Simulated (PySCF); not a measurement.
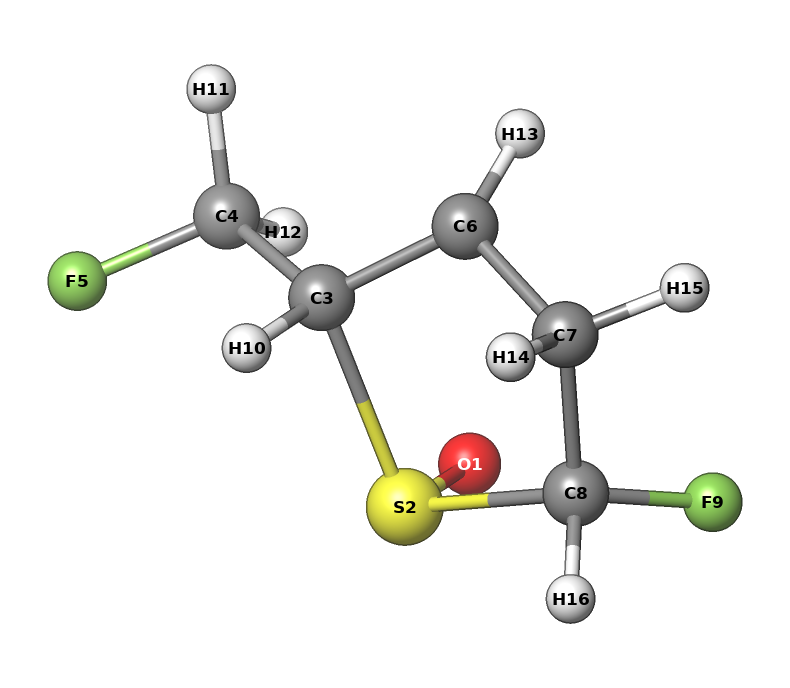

Charge 0, doublet. The geometry was computed by an optimisation with GFN2-xTB. No frequency run is at hand to confirm it as a minimum. Computed with UKS B3LYP, pcH-1 on C F H O S, non-relativistic (PySCF 2.14.0). Fermi-contact and spin-dipolar terms alone, no spin-orbit part.

Which nucleus has the largest dipolar (anisotropic) hyperfine coupling?

Answer. 13C at C6: principal values −67.5, −66.7, 134.2 MHz.

List the isotropic and dipolar parts for the nuclei with the largest dipolar parts, one of each equivalent set.

```csv
atom,isotope,a_iso (MHz),dipolar part (MHz)
C6,13C,108.1,"−67.5, −66.7, 134.2"
S2,33S,3.4,"−23.3, −20.0, 43.3"
O1,17O,−8.5,"−33.2, 16.1, 17.1"
H13,1H,−44.9,"−32.2, 0.1, 32.1"
C3,13C,−40.7,"−14.9, 5.1, 9.8"
F9,19F,0.0,"−8.1, −5.3, 13.4"
H14,1H,69.9,"−4.9, −3.2, 8.1"
H15,1H,3.4,"−4.7, −2.9, 7.6"
```

The PySCF run behind this (16 atoms in its input) took 2.4 min of wall time on one thread of Arm Neoverse V1, with a peak memory of 1.1 GiB. The host was shared with other jobs, which can slow a run.
